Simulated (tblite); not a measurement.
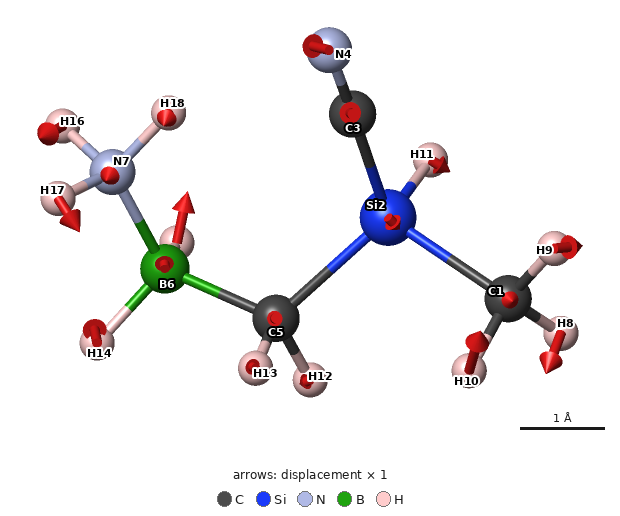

This is a relaxation of C3H11BN2Si. The starting structure is drawn; red arrows show the displacements, at their true length. The two geometries are superimposed by the best rigid fit.

A ball-and-stick model, seen at a tilt.

The calculation used GFN2-xTB geometry optimisation, gas phase (tblite 0.8.0). 

> Describe the change and its energy.

After 111 geometry steps the energy has fallen by 18.1 kcal/mol. An H atom moves most after the best rigid fit: 0.80 Å. Largest moves by element: H 0.80 Å, N 0.63 Å, C 0.34 Å, B 0.26 Å, Si 0.25 Å. Some distances before and after: B–N 1.510 → 1.642 Å, C–Si 1.819 → 1.885 Å, B–C 1.576 → 1.641 Å, H–N 1.069 → 1.014 Å. Among the angles between lasting bonds that change: C–B–N 116.1° → 106.9°, C–Si–C 114.0° → 105.3°, C–Si–C 106.8° → 114.8°. Among other motions, groups turn about C–Si by about 35°, B–N by about 25°, B–C by about 25°.

Timing: the GFN2-xTB geometry optimisation behind this (18 atoms in its input) took 1.4 s of wall time on one thread of Arm Neoverse N1, with a peak memory of 0.18 GiB. The host was shared with other jobs, which can slow a run.
